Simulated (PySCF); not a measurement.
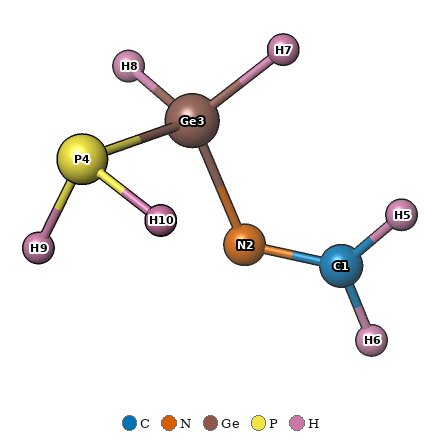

CH₆GeNP, SMILES C=[N][GeH2][PH2], singlet. Vertical core-electron binding energies by ΔSCF (B3LYP, pcX-2 on the ionised atom, pcseg-1 elsewhere, spin-free X2C; PySCF, at a PBE0-D3(BJ)/def2-SVP geometry (no frequency check)), gas phase, against the vacuum level. One atom of each kind was ionised; within a panel, areas follow the number of like atoms and 2j + 1 (2p levels are split by first-order spin-orbit coupling, an approximation), each panel is scaled alone, Gaussians of 0.8 eV full width. Only the regions named are shown.

> Predict the P 2p, P 1s and N 1s photoelectron lines.

```
  level  atoms  binding energy (eV)
P 2p1/2     P4                137.1
P 2p3/2     P4                136.2
   P 1s     P4               2148.1
   N 1s     N2                404.3
```

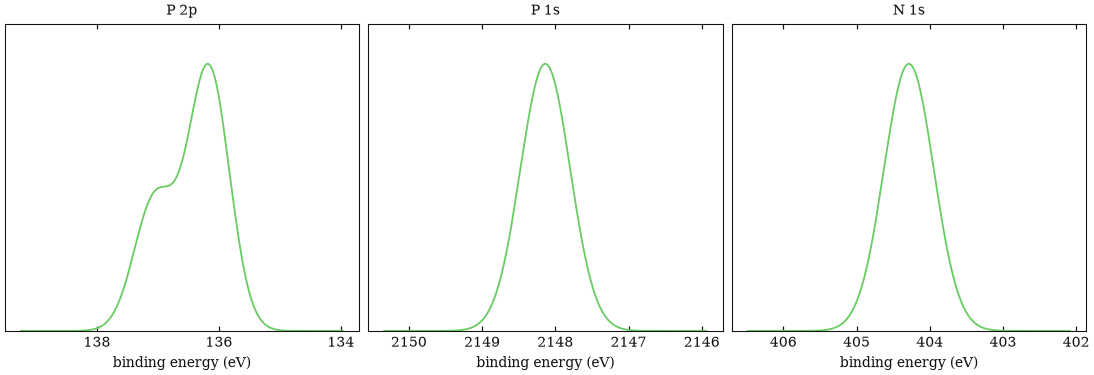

Caveats: one conformer of a flexible molecule.

The PySCF run behind this (10 atoms in its input) took 25 s of wall time on one thread of Arm Neoverse V2, with a peak memory of 0.59 GiB. The host was shared, so the time is rough.
